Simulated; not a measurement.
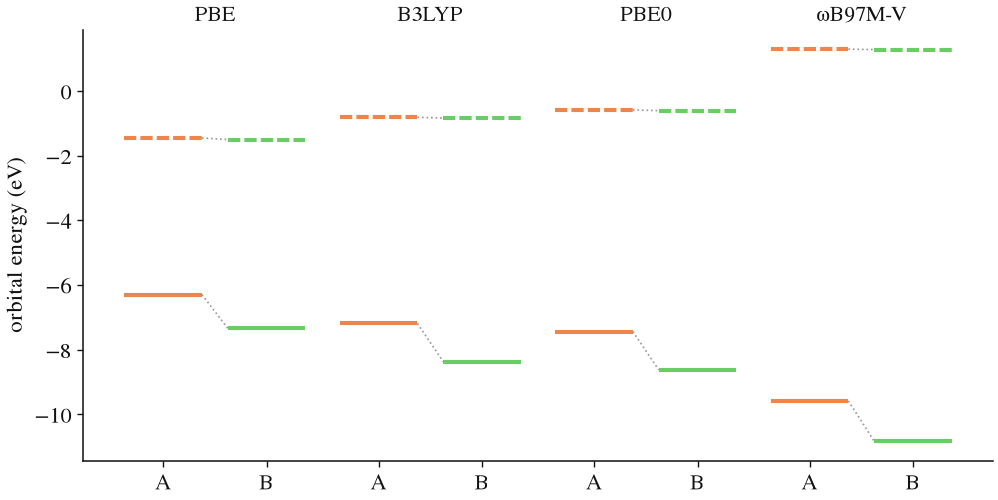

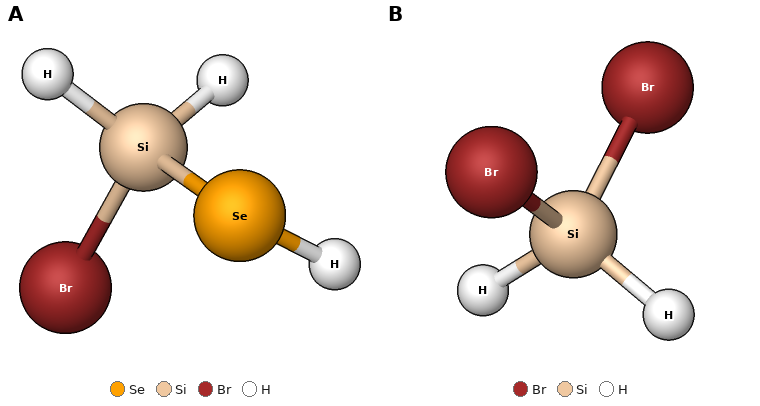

One change: A, SiH₃SeBr (SMILES [SeH][SiH2]Br), becomes B, SiH₂Br₂ (SMILES Br[SiH2]Br). SeH on Si is replaced by Br. HOMO (solid) and LUMO (dashed) computed in def2-TZVPP at PBE0-D4/def2-TZVP geometries, both minima by their frequencies, gas phase. Empty levels above zero depend strongly on the basis.

Q: What does the change do to HOMO and LUMO?

A: PBE: the HOMO falls by 1.05 eV, the LUMO falls by 0.05 eV, and the separation goes from 4.84 to 5.84 eV. B3LYP: the HOMO falls by 1.18 eV, the LUMO falls by 0.02 eV, and the separation goes from 6.38 to 7.54 eV. PBE0: the HOMO falls by 1.18 eV, the LUMO falls by 0.02 eV, and the separation goes from 6.86 to 8.02 eV. ωB97M-V: the HOMO falls by 1.25 eV, the LUMO falls by 0.02 eV, and the separation goes from 10.88 to 12.11 eV.

Q: Do the functionals agree on the effect?

A: They agree on the direction for both levels; the HOMO shift lies between −1.25 and −1.05 eV and the LUMO shift between −0.05 and −0.02 eV, while the separations themselves differ by up to 6.3 eV between functionals.
